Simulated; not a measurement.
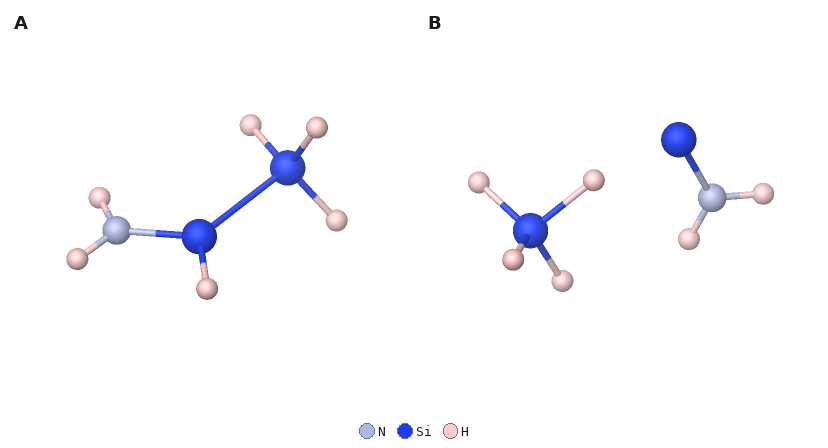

2 stationary structures of one formula. Charge +1, singlet. Geometries: PBE0-D4/def2-TZVP. Electronic energies: RHF-CCSD(T) (frozen core)/def2-TZVPP, without zero-point energy. No frequency run is at hand to confirm each as a minimum. Each is one conformer, not always the lowest.

Which is lowest in energy, and by how much?

A is lowest; B lies 0.847 eV above it.

Give E(B) − E(A) in eV at these levels too: PBE0-D4/def2-TZVP; r2SCAN-D4/def2-TZVPP; PBE0-D4/def2-TZVPP; PBE-D4/def2-TZVPP; B3LYP-D4/def2-TZVPP; RHF-CCSD(T) (frozen core)/def2-TZVPP; ωB97M-V/def2-TZVPP.

```json
{"level": "PBE0-D4/def2-TZVP", "E(B) − E(A) (eV)": "+0.956"}
{"level": "r2SCAN-D4/def2-TZVPP", "E(B) − E(A) (eV)": "+0.949"}
{"level": "PBE0-D4/def2-TZVPP", "E(B) − E(A) (eV)": "+0.949"}
{"level": "PBE-D4/def2-TZVPP", "E(B) − E(A) (eV)": "+0.835"}
{"level": "B3LYP-D4/def2-TZVPP", "E(B) − E(A) (eV)": "+0.758"}
{"level": "RHF-CCSD(T) (frozen core)/def2-TZVPP", "E(B) − E(A) (eV)": "+0.847"}
{"level": "ωB97M-V/def2-TZVPP", "E(B) − E(A) (eV)": "+0.743"}
```

Cost: 14 timed runs behind this (inputs of 9 atoms) took 2 to 57 s of wall time each (median 4 s), on 2 threads of Arm Neoverse V1. Among them: PBE-D4/def2-TZVPP (2 runs), 2 s each; PBE0-D4/def2-TZVP, 57 s. This isn't a like-for-like benchmark. The hosts were shared, and the program was a development build.
